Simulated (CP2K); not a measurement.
# MNDO run of CH3Cl2Si (SMILES [SiH2]C(Cl)Cl)

What is the vertical doublet–quartet gap of CH3Cl2Si at MNDO? 

The results are computed with CP2K 2026.2.

3 further runs of the same task are left out: 3 set aside as unsound or not needed.

**1. The structure to begin with**

The species is CH3Cl2Si (7 atoms), meant as a doublet with charge 0. As SMILES, `[SiH2]C(Cl)Cl`. The shape is that of a GFN2-xTB optimisation. This is one conformer, not always the lowest.

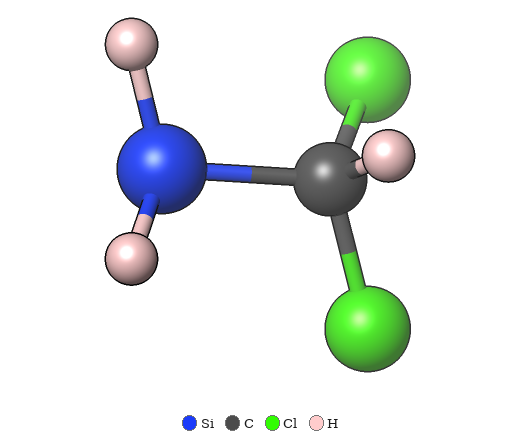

Viewed from a chosen angle; silicon blue, carbon dark grey, chlorine green, hydrogen pink.

**2. The energy at MNDO**

molecule.inp reads:

```
&GLOBAL
 PROJECT_NAME molecule
 RUN_TYPE ENERGY
 PRINT_LEVEL MEDIUM
&END GLOBAL

&FORCE_EVAL
 METHOD Quickstep
 &DFT
  CHARGE 0
  MULTIPLICITY 2
  LSD T
  ! Quickstep
  &QS
   METHOD MNDO
   EPS_DEFAULT 1.0E-10
   &SE
    &COULOMB
     CUTOFF [angstrom] 50
     RC_RANGE [angstrom] 0
    &END COULOMB
    &EXCHANGE
     CUTOFF [angstrom] 50
     RC_RANGE [angstrom] 0
    &END EXCHANGE
   &END SE
  &END QS
  &POISSON
   PERIODIC NONE
   POISSON_SOLVER ANALYTIC
  &END POISSON
  &SCF
   SCF_GUESS ATOMIC
   EPS_SCF 1.0E-06
   MAX_SCF 100
   &DIAGONALIZATION
    ALGORITHM STANDARD
   &END DIAGONALIZATION
   &MIXING
    METHOD DIRECT_P_MIXING
    ALPHA 0.4
   &END MIXING
  &END SCF
  &PRINT
   &MOMENTS
    PERIODIC F
    REFERENCE COM
    MAX_MOMENT 1
   &END MOMENTS
   &MO ON
    ENERGIES T
    OCCUPATION_NUMBERS T
    NDIGITS 6
    &EACH
     QS_SCF 0
    &END EACH
    ADD_LAST NUMERIC
   &END MO
   &HIRSHFELD OFF
   &END HIRSHFELD
  &END PRINT
 &END DFT
 &SUBSYS
  &CELL
   ABC [angstrom] 18.6 19.7 18.7
   PERIODIC NONE
  &END CELL
  &COORD
   Si     8.437050    10.739510     9.308520
   C      9.657750     9.269840     9.106590
   Cl    10.101960     8.633500    10.710940
   Cl     8.900550     7.986750     8.130070
   H      8.003720    11.169740     7.989060
   H      9.026370    11.713250    10.212890
   H     10.596280     9.516240     8.608170
  &END COORD
 &END SUBSYS
&END FORCE_EVAL
```

Launch:

```sh
OMP_NUM_THREADS=1 cp2k.psmp -i molecule.inp > molecule.out 2>&1
```

Output:

```text
CP2K| version string:                                       CP2K version 2026.2
[...]
 GLOBAL| Method name                                                        CP2K
[...]
 GLOBAL| Run type                                                         ENERGY
[...]
                             - Atoms:                                          7
[...]
                             - Spherical basis functions:                     19
[...]
 Number of electrons:                                                         13
[...]
     1 P_Mix/Diag. 0.40E+00    0.0     0.39160303       -31.9118440307 -3.19E+01
[...]
    20 DIIS/Diag.  0.16E-06    0.0     0.00000073       -35.5148455817 -3.24E-11
  *** SCF run converged in    20 steps ***
  Core-core repulsion energy [eV]:                           1334.96207353866021
  Core Hamiltonian energy [eV]:                             -1569.37428282312021
  Two-electron integral energy [eV]:                        -1463.99177289250497
  Electronic energy [eV]:                                   -2301.37016926937258
  Total energy [eV]:                                         -966.40809573071260
  Atomic reference energy [eV]:                               966.69723577726131
  Heat of formation [kcal/mol]:                                 6.66772840183708
[...]
 SE_DIPOLE| Moment [Debye]          0.62128332      -2.60006289       0.36723572
 SE_DIPOLE| Derivative [a.u.]       0.00000000       0.00000000       0.00000000
 ENERGY| Total FORCE_EVAL ( QS ) energy [hartree]            -35.514845581727620
[...]
```

Wall time 0.24 s (1 thread of Arm Neoverse V2, shared host).

**3. The quartet, same level**

gas.inp reads:

```
&GLOBAL
    PROJECT_NAME gas
    RUN_TYPE ENERGY
    PRINT_LEVEL MEDIUM
&END GLOBAL

&FORCE_EVAL
    METHOD Quickstep
    &DFT
        MULTIPLICITY 4
        LSD T
        &QS
            METHOD MNDO
            EPS_DEFAULT 1.0E-10
            &SE
                &COULOMB
                    CUTOFF [angstrom] 50
                    RC_RANGE [angstrom] 0
                &END COULOMB
                &EXCHANGE
                    CUTOFF [angstrom] 50
                    RC_RANGE [angstrom] 0
                &END EXCHANGE
            &END SE
        &END QS
        ! isolated system
        &POISSON
            PERIODIC NONE
            POISSON_SOLVER ANALYTIC
        &END POISSON
        &SCF
            SCF_GUESS ATOMIC
            EPS_SCF 1.0E-06
            MAX_SCF 40
            &OT
                MINIMIZER DIIS
                PRECONDITIONER FULL_ALL
            &END OT
            &OUTER_SCF
                EPS_SCF 1.0E-06
                MAX_SCF 8
            &END OUTER_SCF
        &END SCF
        &PRINT
            &MOMENTS
                PERIODIC F
                REFERENCE COM
                MAX_MOMENT 1
            &END MOMENTS
            &MO_CUBES
                NLUMO 5
                NHOMO -1
                WRITE_CUBE F
            &END MO_CUBES
            &HIRSHFELD OFF
            &END HIRSHFELD
        &END PRINT
    &END DFT
    ! structure
    &SUBSYS
        ! box in angstrom
        &CELL
            ABC 18.6 19.7 18.7
            PERIODIC NONE
        &END CELL
        &COORD
            Si     8.437050    10.739510     9.308520
            C      9.657750     9.269840     9.106590
            Cl    10.101960     8.633500    10.710940
            Cl     8.900550     7.986750     8.130070
            H      8.003720    11.169740     7.989060
            H      9.026370    11.713250    10.212890
            H     10.596280     9.516240     8.608170
        &END COORD
    &END SUBSYS
&END FORCE_EVAL
```

Launch:

```sh
OMP_NUM_THREADS=1 cp2k.psmp -i gas.inp -o gas.out
```

Output:

```text
CP2K| version string:                                       CP2K version 2026.2
[...]
 GLOBAL| Method name                                                        CP2K
[...]
 GLOBAL| Run type                                                         ENERGY
[...]
                             - Atoms:                                          7
[...]
                             - Spherical basis functions:                     19
[...]
 Number of electrons:                                                         14
[...]
     1 OT DIIS     0.15E+00    0.0     0.18244967       -32.4231933299 -3.24E+01
[...]
     6 OT DIIS     0.15E+00    0.0     0.00000083       -35.3747487682 -8.00E-10
  *** SCF run converged in     6 steps ***
  Core-core repulsion energy [eV]:                           1334.96207353866021
  Core Hamiltonian energy [eV]:                             -1563.23967024729291
  Two-electron integral energy [eV]:                        -1468.63654170398195
  Electronic energy [eV]:                                   -2297.55794109928411
  Total energy [eV]:                                         -962.59586756062367
  Atomic reference energy [eV]:                               966.69723577726131
  Heat of formation [kcal/mol]:                                94.57980542954311
[...]
 SE_DIPOLE| Moment [Debye]          1.11959150      -3.13762198       0.51982845
 SE_DIPOLE| Derivative [a.u.]       0.00000000       0.00000000       0.00000000
 *** WARNING in qs_scf_post_se.F:140 :: Printing of MO cube files not ***
 *** implemented for Semi-Empirical method.                           ***
 ENERGY| Total FORCE_EVAL ( QS ) energy [hartree]            -35.374748768196014
[...]
```

It took 0.75 s on 1 thread of Arm Neoverse V2, shared host.

**4. Summary of results**

Level: MNDO.

| quantity | value |
| --- | --- |
| doublet: total energy | -35.51485 Eh |
| doublet: dipole moment | 2.70 D |
| doublet: HOMO energy (highest over α and β) | -8.30 eV |
| doublet: heat of formation | 6.7 kcal/mol |
| quartet: total energy | -35.37475 Eh |
| quartet: dipole moment | 3.37 D |
| quartet: heat of formation | 94.6 kcal/mol |
| vertical energy of the quartet above the doublet | 3.812 eV |

What this shows: At this shape the quartet lies 3.81 eV (368 kJ/mol) above the doublet.
